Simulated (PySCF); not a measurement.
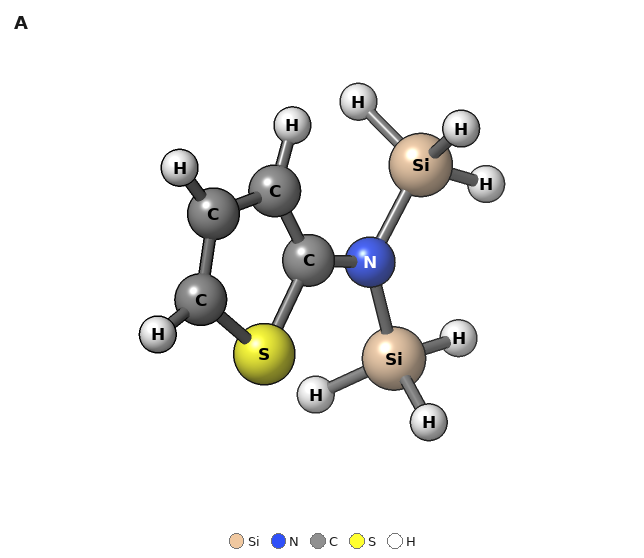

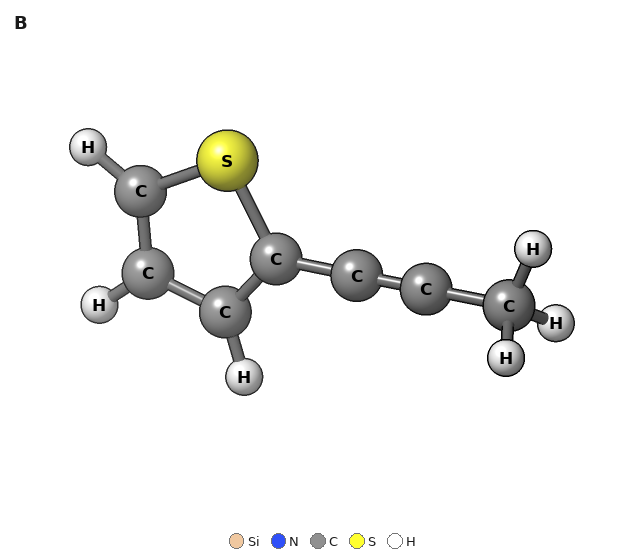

Two related species, optimised with PBE0-D3(BJ)/def2-SVP; properties computed with PySCF 2.14.0. Both: charge 0, singlet.

What are A and B?

A is C4H9NSSi2 ([SiH3]N([SiH3])c1cccs1), B is C7H6S (CC#Cc1cccs1).

Compare them. With ωB97X-D/def2-SVPD: dipole moment (D), HOMO–LUMO gap (eV), HOMO energy (Kohn–Sham orbital) (eV), lowest vertical singlet excitation (eV), mean static polarisability (bohr³). With PBE0-D3(BJ)/def2-SVP: mean S–C length (Å).

```
                               quantity      A      B
                      dipole moment (D)   0.66   0.69
                     HOMO–LUMO gap (eV)   9.10   8.63
   HOMO energy (Kohn–Sham orbital) (eV)  −7.71  −8.00
lowest vertical singlet excitation (eV)   4.92   4.79
     mean static polarisability (bohr³)  124.8  106.0
                    mean S–C length (Å)  1.734  1.726
```

Each is one conformer, and no frequency run is at hand to confirm it as a minimum.

Wall-clock times with 14 to 17 atoms in the input: PBE0-D3(BJ)/def2-SVP geometry optimisation (2 runs), 54 s to 2.7 min each; TDDFT wB97X-D/def2-SVPD (2 runs), 1.8 to 1.9 min each. They ran on one thread (processor not recorded). Each time covers all that its run computed.
